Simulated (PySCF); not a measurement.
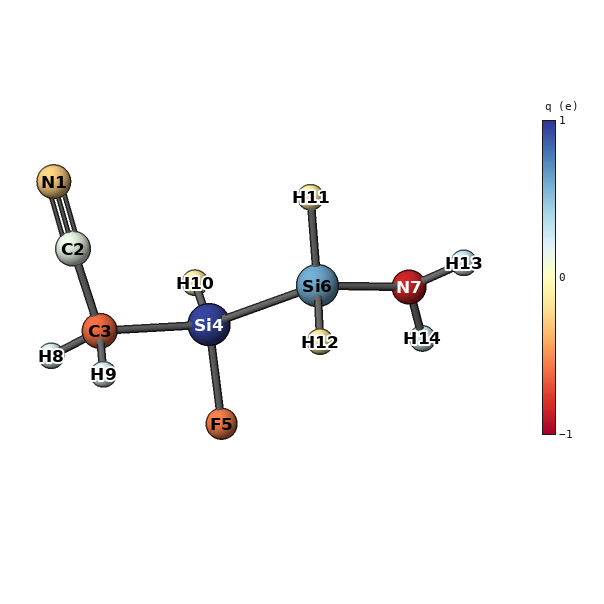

Atoms are coloured by their IAO charges. The computed structure is the end point of a GFN2-xTB optimisation. No frequency run is at hand to confirm it as a minimum. Level of theory: PBE0/pcSseg-1, gas phase (PySCF 2.14.0).

Question: Which atom carries the highest charge (most positive or least negative)?

Answer: Si4 (0.95 e).

Question: And the lowest?

Answer: N7 (−0.84 e).

List the IAO charges.

```tsv
atom	value (e)
N1	−0.26
C2	0.14
C3	−0.60
Si4	0.95
F5	−0.55
Si6	0.60
N7	−0.84
H8	0.20
H9	0.19
H10	−0.11
H11	−0.11
H12	−0.14
H13	0.27
H14	0.26
```

The geometry is semi-empirical. Around Si such bond lengths and angles can be off by a tenth of an ångström or more and by several degrees, and values that hang on the shape move with them.

The PBE0/pcSseg-1 NMR shielding run behind this (14 atoms in its input) needed 40 s on one thread of Arm Neoverse N1, with a peak memory of 0.75 GiB. The host was shared with other jobs, which can slow a run.
